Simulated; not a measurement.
# Levels of theory for the phonons of ZnIn (built on the sites of a database entry of YZn)

Wanted: the same phonon run on ZnIn (built on the sites of a database entry of YZn) at several levels of theory.

Main program and level: unnamed code; DFT PBEsol, scalar-relativistic, plane waves, PAW, in the first sound run; inputs show where later runs differ.

The structure was built from a prototype and need not be the compound's stable phase.

**1. The starting structure**

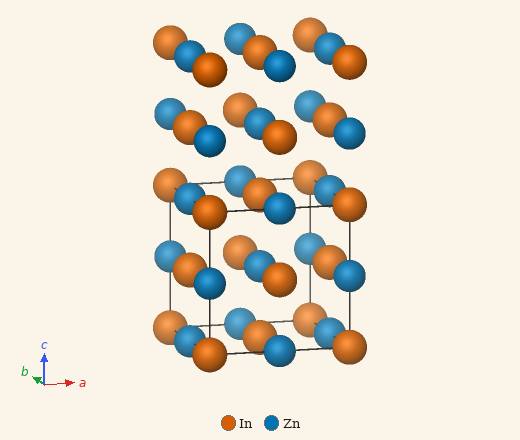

The cell as given, slightly off an axis (indium orange, zinc blue). 1×1×2 cells are drawn. This picture shows the conventional cell, with its axes. Some periodic images of atoms are drawn too.

**2. Rough relaxation**

The start is far from rest, so a relaxation with loose tolerances brings it close first.

File input.yaml:

```yaml
crystal:
  lattice:
    - [0.0, 2.51326, 2.51326]
    - [2.51326, 0.0, 2.51326]
    - [2.51326, 2.51326, 0.0]
  atoms:
    - { symbol: In, position: [0.0, 0.0, 0.0] }
    - { symbol: Zn, position: [0.5, 0.5, 0.5] }
kpoints:
  mp_grid: { grid: [8, 8, 8] }
hamiltonian:
  xc: pbesol
scf:
  occupations: { method: gaussian, width: 0.1 }
output:
  forces: true
  stress: true
  eigenvalues: true
relax:
  adjacent_minimum: "off"
  f_tol: 0.05
  max_steps: 80
  cell: { stress_tol: 0.5 }
```

Run with:

```sh
> dft run input.yaml --threads 8 --pin off --max-ram 14336MiB --backend cpu --events-out ev --progress --plain --runs-dir out
```

Numbers of over 12 decimals in the logs are rounded to 6 here.

Output:

```text
The last accepted step is kept in <dir> (removed where the run ends without a failure and the disk answers)
Engine: dft, aarch64-unknown-linux-gnu
Pseudopotentials: kind: paw
Pseudopotential: In, paw, valence charge 13, recommended cutoff 420 eV (normal), In.paw
Pseudopotential: Zn, paw, valence charge 12, recommended cutoff 420 eV (normal), Zn.paw
Functional definition: PBEsol
  exchange = pbesol_x
[...]
--- Relaxed structure (6 steps of the walk, 6 accepted, 2 SCFs on fresh bases) ---
  F+E_penalty+E_count = -8805.92896703 eV   max|allowed force component| = 1.593e-29 eV/Å   (the final SCF, on the basis selected at the relaxed cell)
  cell:  # Å, volume = 43.3277 Å³
    - [0, 2.787695, 2.787695]
    - [2.787695, 0, 2.787695]
    - [2.787695, 2.787695, 0]
  atoms:
    - { symbol: In, position: [0, 0, 0] }
    - { symbol: Zn, position: [0.5, 0.5, 0.5] }
[key lines of the parts left out:]
SCF converged after 4 iterations
Free energy (F): -8805.928967 eV
Fermi energy:    9.663394 eV
P = ⅓ Tr σ = 0.0901 GPa (0.901 kbar)
```

Wall time 2 s (8 threads of Arm Neoverse V2, shared host); peak memory 0.37 GiB; 10 s of CPU time.

Relaxation path:

| step | energy less that of the first step (eV) | largest force component (eV/Å) | pressure (GPa) | volume (Å³) |
| --- | --- | --- | --- | --- |
| 1 | 0.0000 | 0.0000 | 35.60 | 31.75 |
| 2 | -0.7033 | 0.0000 | 13.48 | 36.62 |
| 3 | -0.9002 | 0.0000 | 4.23 | 40.39 |
| 4 | -0.9298 | 0.0000 | 0.85 | 42.38 |
| 5 | -0.9309 | 0.0000 | -0.02 | 42.98 |
| 6* | -0.9438 | 0.0000 | 0.50 | 42.98 |
| 7 | -0.9443 | 0.0000 | 0.09 | 43.33 |
| 8* | -0.9444 | 0.0000 | 0.09 | 43.33 |

Relaxation steps marked * repeat the geometry before them on a plane-wave basis chosen anew for their cell, so energy and pressure can jump there.

The run keeps the 48 symmetry operations that it works with, so distortions that break them were not tested.

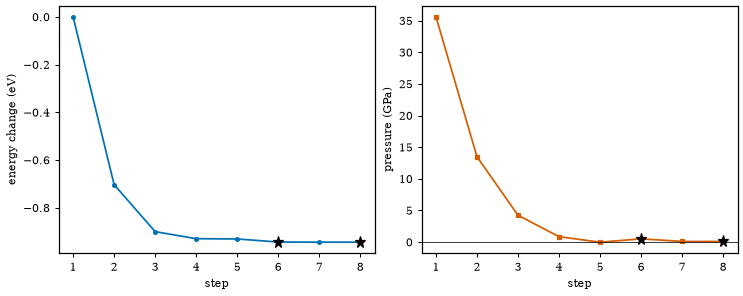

Energy and pressure along the relaxation. Stars mark steps on a basis chosen anew.

| conventional cell, symmetrised | before | after | change |
| --- | --- | --- | --- |
| a (Å) | 5.027 | 5.575 | +10.9 % |
| b (Å) | 5.027 | 5.575 | +10.9 % |
| c (Å) | 5.027 | 5.575 | +10.9 % |
| volume (Å³/atom) | 15.87 | 21.66 | +36.5 % |

Final coordinates:

```xyz
2
Lattice="0.0000 2.7877 2.7877 2.7877 0.0000 2.7877 2.7877 2.7877 0.0000" Properties=species:S:1:pos:R:3 pbc="T T T"
In    0.0000    0.0000    0.0000
Zn    2.7877    2.7877    2.7877
```

Numbers from this step:

```
pressure          : 0.09014 GPa
volume per atom   : 21.66 Å³
gap on the k-mesh : 0 eV
```

In this step the volume went from 15.87 to 21.66 Å³/atom.

**3. Bringing the structure to rest**

The cell and atoms are relaxed, since residual forces and stress would shift the frequencies.

input.yaml, the sections that differ from step 2:

```yaml
crystal:
  lattice:
    - [0.0, 2.7876953275, 2.7876953275]
    - [2.7876953275, 0.0, 2.7876953275]
    - [2.7876953275, 2.7876953275, 0.0]
  atoms:
    - { symbol: In, position: [0.0, 0.0, 0.0] }
    - { symbol: Zn, position: [0.5, 0.5, 0.5] }
kpoints:
  mp_grid: { grid: [14, 14, 14] }
relax:
  adjacent_minimum: "off"
  f_tol: 0.005
  max_steps: 80
  cell: { stress_tol: 0.05 }
# hamiltonian, scf, output: as in step 2
```

Output:

```text
[...]
Crystal: 2 atoms, lattice volume = 43.328 Å³
Basis set: ecut = 420 eV, 869 PW (Γ), exchange–correlation on 54×54×54 points (8 copies of the dense FFT grid, shifted against one another)
Bands: 17, of which v1, the nominal top of the filled ones, is band 13 counted from 1 (12 counted from 0)
Symmetry: 48 space group operations
[...]
k-points: 104 of 2744
[...]
k-point 103: bands = [... 9 lower, 2.2601, 5.7195, 6.5504, 7.0458, 7.7513, 15.1693, 17.3380, 17.5510]
--- Relaxed structure (3 steps of the walk, 3 accepted, 1 SCFs on fresh bases) ---
[...]
cell:  # Å, volume = 43.6738 Å³
    - [0, 2.795097, 2.795097]
    - [2.795097, 0, 2.795097]
    - [2.795097, 2.795097, 0]
  atoms:
    - { symbol: In, position: [0, 0, 0] }
    - { symbol: Zn, position: [0.5, 0.5, 0.5] }
[key lines of the parts left out:]
SCF converged after 6 iterations
Free energy (F): -8805.915111 eV
Fermi energy:    9.431264 eV
P = ⅓ Tr σ = -0.0010 GPa (-0.010 kbar)
```

It took 2.4 s on 8 threads; peak memory 0.45 GiB; 16 s of CPU time.

Step by step:

| step | energy less that of the first step (eV) | largest force component (eV/Å) | pressure (GPa) | volume (Å³) |
| --- | --- | --- | --- | --- |
| 1 | 0.0000 | 0.0000 | 0.39 | 43.33 |
| 2 | -0.0003 | 0.0000 | -0.07 | 43.74 |
| 3 | -0.0003 | 0.0000 | 0.00 | 43.67 |
| 4* | -0.0004 | 0.0000 | 0.00 | 43.67 |

Relaxation steps marked * repeat the geometry before them on a plane-wave basis chosen anew for their cell, so energy and pressure can jump there.

The run keeps the 48 symmetry operations that it works with, so distortions that break them were not tested.

| conventional cell, symmetrised | before | after | change |
| --- | --- | --- | --- |
| a (Å) | 5.575 | 5.590 | +0.3 % |
| b (Å) | 5.575 | 5.590 | +0.3 % |
| c (Å) | 5.575 | 5.590 | +0.3 % |
| volume (Å³/atom) | 21.66 | 21.84 | +0.8 % |

Final coordinates:

```xyz
2
Lattice="0.0000 2.7951 2.7951 2.7951 0.0000 2.7951 2.7951 2.7951 0.0000" Properties=species:S:1:pos:R:3 pbc="T T T"
In    0.0000    0.0000    0.0000
Zn    2.7951    2.7951    2.7951
```

This step gave:

```
pressure        : -0.001027 GPa
volume per atom : 21.84 Å³
```

In this step the volume went from 21.66 to 21.84 Å³/atom.

**4. Tight relaxation**

Phonons need a cell at rest on their own settings, so the relaxation is repeated with tight tolerances on forces and stress on the k mesh and occupations of the first response run.

File input.yaml:

```yaml
crystal:
  lattice:
    - [0.0, 2.7950970052, 2.7950970052]
    - [2.7950970052, 0.0, 2.7950970052]
    - [2.7950970052, 2.7950970052, 0.0]
  atoms:
    - { symbol: In, position: [0.0, 0.0, 0.0] }
    - { symbol: Zn, position: [0.5, 0.5, 0.5] }
kpoints:
  mp_grid: { grid: [16, 16, 16] }
hamiltonian:
  xc: pbesol
scf:
  occupations: { method: methfessel_paxton, width: 0.2 }
output:
  forces: true
  stress: true
  eigenvalues: true
relax:
  adjacent_minimum: "off"
  f_tol: 0.001
  max_steps: 60
  cell: { stress_tol: 0.01 }
```

Output:

```text
[...]
Crystal: 2 atoms, lattice volume = 43.674 Å³
Basis set: ecut = 420 eV, 869 PW (Γ), exchange–correlation on 54×54×54 points (8 copies of the dense FFT grid, shifted against one another)
Bands: 17, of which v1, the nominal top of the filled ones, is band 13 counted from 1 (12 counted from 0)
Symmetry: 48 space group operations
[...]
k-points: 145 of 4096
[...]
k-point 144: bands = [... 9 lower, 2.2595, 5.8217, 6.3917, 7.3831, 7.3831, 16.1490, 16.3246, 18.4382]
--- Relaxed structure (1 steps of the walk, 1 accepted, 1 SCFs on fresh bases) ---
[...]
cell:  # Å, volume = 43.6738 Å³
    - [0.0, 2.7950970052, 2.7950970052]
    - [2.7950970052, 0.0, 2.7950970052]
    - [2.7950970052, 2.7950970052, 0.0]
  atoms:
    - { symbol: In, position: [0.0, 0.0, 0.0] }
    - { symbol: Zn, position: [0.500000, 0.500000, 0.500000] }
[key lines of the parts left out:]
SCF converged after 6 iterations
Free energy (F): -8805.914145 eV
Fermi energy:    9.453415 eV
P = ⅓ Tr σ = -0.0066 GPa (-0.066 kbar)
```

The job ended after 1.9 s (8 threads; peak memory 0.46 GiB).

Little changed from the start: no atom moved by 0.005 Å and no cell edge by 0.1 %.

This step gave:

* pressure: -0.006612 GPa

The forces vanish by symmetry and the pressure is -0.007 GPa, within the tolerances set. The cell now holds 21.84 Å³/atom.

**5. Phonons at this level, cutoff 420 eV, level PBEsol, PAW**

Phonons at the base level, against which the other rungs are read.

input.yaml, the sections that differ from step 4:

```yaml
output:
  eigenvalues: true
phonons:
  method: dfpt
  qmesh: [2, 2, 2]
  temperatures: { t_max: 1000, t_step: 50 }
  qpath:
    path:
      - [[0.0, 0.0, 0.0], [0.5, 0.0, 0.5], [0.625, 0.25, 0.625]]
      - [[0.375, 0.375, 0.75], [0.0, 0.0, 0.0], [0.5, 0.5, 0.5], [0.5, 0.25, 0.75], [0.5, 0.0, 0.5]]
    npoints: 10
# crystal, kpoints, hamiltonian, scf: as in step 4
# relax: removed
```

Output:

```text
[...]
Crystal: 2 atoms, lattice volume = 43.674 Å³
Basis set: ecut = 420 eV, 869 PW (Γ), exchange–correlation on 54×54×54 points (8 copies of the dense FFT grid, shifted against one another)
Bands: 17, of which v1, the nominal top of the filled ones, is band 13 counted from 1 (12 counted from 0)
Symmetry: 48 space group operations
k-points: 145 of 4096
[...]
SCF iter   1: F=—  HF=-8805.917078 eV  |F-HF|=—  |Δ(HF+E_count)|=         —  Δρ=3.18e-3  dr2=3.22e-3  ethr=1.77e-3  ⟨swp⟩=4.9  Hψ=11620  notcnv=0
[...]
SCF iter  10: F=-8805.914145 eV  HF=-8805.914145 eV  |F-HF|=1.82e-12  |Δ(HF+E_count)|=  1.09e-11  S|Δr|=    0.00e0  Δρ=8.87e-8  dr2=2.80e-12  ethr=1.00e-12  ⟨swp⟩=6.4  Hψ=11042  notcnv=0
SCF 1 converged in 10 iterations: F = -8805.914145 eV  dr2 = 2.80e-12
[...]
phonons: the bands overlap, so this run is a metal and interpolates without the dipole-dipole term. If the crystal is really an insulator or semiconductor, its LO-TO splitting is missing
NSCF: frozen V_eff on 145 k-points
WARN: eigensolver did not converge in 8 slots of this pass, the one above among them; of largest residual over every band (k=38): 1 band(s) unlocked (lowest unlocked band 16, counted from 0; max residual 2.90e-4 eV among the unlocked bands, 2.90e-4 eV over every band); of lowest unlocked band (k=38): band 16
[...]
DFPT response loops at q = (0, 0, 0) (fractional): preconditioner auto → Kerker (q_TF=auto, 2.486 Å⁻¹) (partly filled bands, converged f_vac=0.000); β = 1.00, the filter's whole step (`scf.mixing.beta` (0.50) is not read by the response loops under this deck's `scf.mixing.preconditioner`; to damp them name `kerker` or `kerker_dos`, under which they read `scf.mixing.beta`, and type it under 1.00, their step now; both keys bind the ground state too); Broyden in place of MSR1
[...]
SCF converged after 10 iterations
[...]
Free energy (F): -8805.914145 eV
[...]
Internal energy: -8805.915011 eV  (E = F + TS)
E sigma→0 (E₀):  -8805.914362 eV
Entropy (-TS):   0.000866 eV (0.433 meV/atom)
Fermi energy:    9.453415 eV
[...]
--- Band table (eV; the first three rows and the last of 145) ---
  k-point 0: bands = [... 9 lower, 2.2161, 2.2161, 13.1138, 13.1138, 13.1138, 15.8699, 18.1687, 18.3052]
  k-point 1: bands = [... 9 lower, 2.2105, 2.2105, 12.4972, 13.1072, 13.1072, 16.2287, 17.5851, 18.4194]
  k-point 2: bands = [... 9 lower, 2.1995, 2.1995, 11.2640, 13.0961, 13.0961, 16.3484, 17.8265, 18.0212]
  k-point 144: bands = [... 9 lower, 2.2595, 5.8217, 6.3917, 7.3831, 7.3831, 16.1490, 16.3246, 18.4382]
--- Phonons (Γ-DFPT): 2 representative perturbations + reference (Σ response iterations 7) ---
  ASR residual: 3.096e-5 → 0.000e0 eV/Å²; symmetrization residual: 5.597e-6 eV/Å²
  ASR residual per site (eV/Å²): 3.01e-5 3.10e-5
  Γ frequencies (cm⁻¹): 0.00 0.00 0.00 137.79 137.79 137.79
--- Phonons (arbitrary-q DFPT): 3 irreducible q on the 2×2×2 mesh ---
  q = [0.0000, 0.0000, 0.0000] (star 1, of the zone-centre solve; hermiticity 3.85e-6, symmetrization 6.16e-12): -0.00 0.00 0.00 137.79 137.79 137.79
  q = [0.0000, 0.0000, -0.5000] (star 4, 2 solved perturbations on 1098 of 4096 k-point pairs; hermiticity 3.34e-13, symmetrization 1.62e-12): 78.72 78.72 83.40 102.27 102.27 105.71
  q = [0.0000, -0.5000, -0.5000] (star 3, 4 solved perturbations in 1940 linear systems a pass and spin channel, the states on 621 of 4096 k-point pairs; hermiticity 1.10e-6, symmetrization 3.76e-13): -37.33 -24.19 -24.19 148.66 148.66 163.11
  sum rule: each row above includes the acoustic sum rule's correction from the zone centre's row sums; it moved no ω² by more than (0.36 cm⁻¹)²
  mesh force constants: q→R imaginary residual 7.81e-17; ASR residual 3.096e-5 → 0.000e0 eV/Å²; symmetrization residual 3.109e-15 eV/Å²
  interpolated dispersion: 62 rows × 6 modes
  density of states and harmonic sums: on the 20×20×20 q-mesh, interpolated from the force constants of a 2×2×2 supercell (no non-analytic term)
  largest difference from the sums on the solved wave vectors: F 1.53e-1 eV, S 1.93e-4 and C_V 4.13e-5 eV/K
  zero-point energy: 0.031233 eV/cell   skipped modes (ω ≤ 0): 274, of them read as no rigid motion or as one in doubt: 271 (1.037e0 modes/cell left out, lowest -46.76 cm⁻¹)   left out of the sums: 1.73e-1 of the cell's modes: C_V's classical limit lies that fraction below 3 k_B per atom; for a crystal, a wire or a layer, F and S can be off by more, and a phonons.interpolated_qmesh denser along its periods is the remedy for the sampling
```

Elapsed: 48 s, on 8 threads; peak memory 2.3 GiB.

Numbers from this step:

```
sum-rule residual before enforcement                    : 3.10e-5 eV/Å²
lowest frequency on the path                            : -46.76 cm⁻¹
point group                                             : m-3m
highest frequency on the path or at a solved wavevector : 163.1 cm⁻¹
highest optical mode at the zone centre (no LO-TO term) : 137.8 cm⁻¹
lowest optical zone-centre mode                         : 137.8 cm⁻¹
lowest mode on the q mesh (acoustic modes at Γ apart)   : -37.33 cm⁻¹
```

Patterns of degenerate modes are one choice out of their space. The modes at Γ (shares of kinetic energy by element, %):

| mode | frequency (cm⁻¹) | symmetry | In % | Zn % |
| --- | --- | --- | --- | --- |
| 1 | 0.0 | acoustic | 64 | 36 |
| 2 | 0.0 | acoustic | 64 | 36 |
| 3 | 0.0 | acoustic | 64 | 36 |
| 4 | 137.8 | T1u | 36 | 64 |
| 5 | 137.8 | T1u | 36 | 64 |
| 6 | 137.8 | T1u | 36 | 64 |

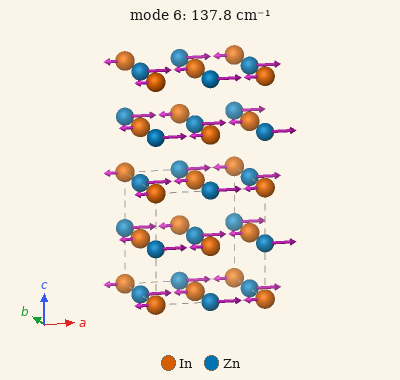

Displacement patterns of mode 6 at Γ; arrows are exaggerated. 1×1×2 conventional cells are drawn. Some periodic images of atoms are drawn too.

Interpolated from a 2×2×2 q mesh, rough between the solved points. The phonon branches at the labelled points (cm⁻¹):

| point | branch 1 | branch 2 | branch 3 | branch 4 | branch 5 | branch 6 |
| --- | --- | --- | --- | --- | --- | --- |
| Γ | 0 | 0 | 0 | 138 | 138 | 138 |
| X | -37 | -24 | -24 | 149 | 149 | 163 |
| U | -44 | 39 | 42 | 136 | 137 | 156 |
| jump to K | -44 | 39 | 42 | 136 | 137 | 156 |
| Γ | 0 | 0 | 0 | 138 | 138 | 138 |
| L | 79 | 79 | 83 | 102 | 102 | 106 |
| W | -42 | -42 | 86 | 112 | 153 | 153 |
| X | -37 | -24 | -24 | 149 | 149 | 163 |

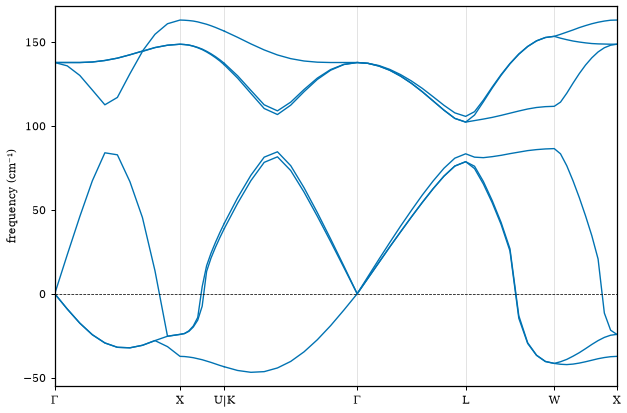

Phonon branches along the path.

Acoustic zeros apart, the lowest mode solved is imaginary, 37.3i cm⁻¹, so the energy falls along it.

**6. Relaxation at the next level, cutoff 420 eV, level LDA, PAW**

LDA is the simplest rung. It overbinds, so a smaller cell is to be expected. The cell is relaxed at this level first, starting from the base cell; the level goes from PBEsol, PAW to LDA, PAW.

This step: DFT LDA, scalar-relativistic, plane waves, PAW.

input.yaml, the sections that differ from step 5:

```yaml
hamiltonian:
  xc: lda
output:
  forces: true
  stress: true
  eigenvalues: true
relax:
  adjacent_minimum: "off"
  f_tol: 0.001
  max_steps: 60
  cell: { stress_tol: 0.01 }
# crystal, kpoints, scf: as in step 5
# phonons: removed
```

Output:

```text
[...]
Crystal: 2 atoms, lattice volume = 43.674 Å³
Basis set: ecut = 420 eV, 869 PW (Γ)
Bands: 17, of which v1, the nominal top of the filled ones, is band 13 counted from 1 (12 counted from 0)
Symmetry: 48 space group operations
[...]
k-points: 145 of 4096
[...]
k-point 144: bands = [... 9 lower, 2.5096, 6.1863, 6.7376, 7.7045, 7.7045, 16.8060, 16.9759, 19.1319]
--- Relaxed structure (4 steps of the walk, 4 accepted, 1 SCFs on fresh bases) ---
[...]
cell:  # Å, volume = 41.7412 Å³
    - [0, 2.753246, 2.753246]
    - [2.753246, 0, 2.753246]
    - [2.753246, 2.753246, 0]
  atoms:
    - { symbol: In, position: [0, 0, 0] }
    - { symbol: Zn, position: [0.5, 0.5, 0.5] }
[key lines of the parts left out:]
SCF converged after 8 iterations
Free energy (F): -8703.037019 eV
Fermi energy:    9.857400 eV
P = ⅓ Tr σ = -0.0055 GPa (-0.055 kbar)
```

It took 3.9 s on 8 threads; peak memory 0.47 GiB; 26 s of CPU time.

Step by step:

| step | energy less that of the first step (eV) | largest force component (eV/Å) | pressure (GPa) | volume (Å³) |
| --- | --- | --- | --- | --- |
| 1 | 0.0000 | 0.0000 | -2.23 | 43.67 |
| 2 | -0.0137 | 0.0000 | 0.62 | 41.29 |
| 3 | -0.0145 | 0.0000 | -0.06 | 41.79 |
| 4 | -0.0145 | 0.0000 | 0.00 | 41.74 |
| 5* | -0.0142 | 0.0000 | -0.01 | 41.74 |

Relaxation steps marked * repeat the geometry before them on a plane-wave basis chosen anew for their cell, so energy and pressure can jump there.

Forces are held to the 48 operations that the run works with; a distortion that breaks them can't arise in this run.

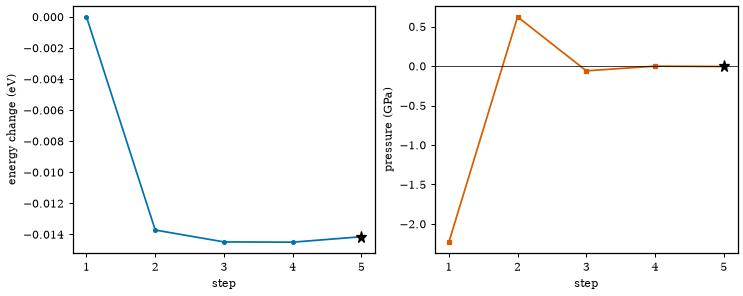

Energy and pressure along the relaxation. Stars mark steps on a basis chosen anew.

| conventional cell, symmetrised | before | after | change |
| --- | --- | --- | --- |
| a (Å) | 5.590 | 5.506 | -1.5 % |
| b (Å) | 5.590 | 5.506 | -1.5 % |
| c (Å) | 5.590 | 5.506 | -1.5 % |
| volume (Å³/atom) | 21.84 | 20.87 | -4.4 % |

Final coordinates:

```
In Zn
1.0
     0.00000    2.75325    2.75325
     2.75325    0.00000    2.75325
     2.75325    2.75325    0.00000
In Zn
1 1
Direct
  0.00000 0.00000 0.00000
  0.50000 0.50000 0.50000
```

This step gave:

* pressure: -0.005504 GPa
* volume per atom: 20.87 Å³

The volume is 20.87 Å³/atom, -4.4 % against the base level.

**7. Phonons at this level, cutoff 420 eV, level LDA, PAW**

Phonons at this level's own cell.

File input.yaml:

```yaml
crystal:
  lattice:
    - [0.0, 2.7532457436, 2.7532457436]
    - [2.7532457436, 0.0, 2.7532457436]
    - [2.7532457436, 2.7532457436, 0.0]
  atoms:
    - { symbol: In, position: [0.0, 0.0, 0.0] }
    - { symbol: Zn, position: [0.5, 0.5, 0.5] }
kpoints:
  mp_grid: { grid: [16, 16, 16] }
hamiltonian:
  xc: lda
scf:
  occupations: { method: methfessel_paxton, width: 0.2 }
output:
  eigenvalues: true
phonons:
  method: dfpt
  qmesh: [2, 2, 2]
  temperatures: { t_max: 1000, t_step: 50 }
  qpath:
    path:
      - [[0.0, 0.0, 0.0], [0.5, 0.0, 0.5], [0.625, 0.25, 0.625]]
      - [[0.375, 0.375, 0.75], [0.0, 0.0, 0.0], [0.5, 0.5, 0.5], [0.5, 0.25, 0.75], [0.5, 0.0, 0.5]]
    npoints: 10
```

Output:

```text
[...]
Crystal: 2 atoms, lattice volume = 41.741 Å³
Basis set: ecut = 420 eV, 869 PW (Γ), exchange–correlation on 54×54×54 points (8 copies of the dense FFT grid, shifted against one another)
Bands: 17, of which v1, the nominal top of the filled ones, is band 13 counted from 1 (12 counted from 0)
Symmetry: 48 space group operations
k-points: 145 of 4096
[...]
k-point 144: bands = [... 9 lower, 2.5096, 6.1863, 6.7376, 7.7045, 7.7045, 16.8060, 16.9759, 19.1319]
[...]
ASR residual: 7.093e-6 → 0.000e0 eV/Å²; symmetrization residual: 3.034e-6 eV/Å²
  ASR residual per site (eV/Å²): 7.09e-6 1.26e-6
  Γ frequencies (cm⁻¹): 0.00 0.00 0.00 143.61 143.61 143.61
--- Phonons (arbitrary-q DFPT): 3 irreducible q on the 2×2×2 mesh ---
[...]
interpolated dispersion: 62 rows × 6 modes
[...]
[key lines of the parts left out:]
SCF converged after 10 iterations
Free energy (F): -8703.037017 eV
Fermi energy:    9.857399 eV
```

Run time: 42 s. Hardware: 8 threads; peak memory 2.2 GiB.

Patterns of degenerate modes are one choice out of their space. Modes at Γ, with each element's share of the kinetic energy:

| mode | frequency (cm⁻¹) | symmetry | In % | Zn % |
| --- | --- | --- | --- | --- |
| 1 | 0.0 | acoustic | 64 | 36 |
| 2 | 0.0 | acoustic | 64 | 36 |
| 3 | 0.0 | acoustic | 64 | 36 |
| 4 | 143.6 | T1u | 36 | 64 |
| 5 | 143.6 | T1u | 36 | 64 |
| 6 | 143.6 | T1u | 36 | 64 |

The highest optical mode at the zone centre (no LO-TO term) is 143.6 cm⁻¹, +5.8 cm⁻¹ against the base run, at a volume -4.4 % from the base. Acoustic zeros apart, the lowest mode solved is imaginary, 31.5i cm⁻¹, so the energy falls along it.

[end of part 1 of 3]

[Logs are printed without paths, hosts, clocks, repeated set-up lines and the standing remarks that a program may print on its own settings, such as how far it seeks lower states.]

[Hosts, paths, dates, database ids (printed as entryN), source tags and the programs' standing remarks are cut or masked in the printed files.]
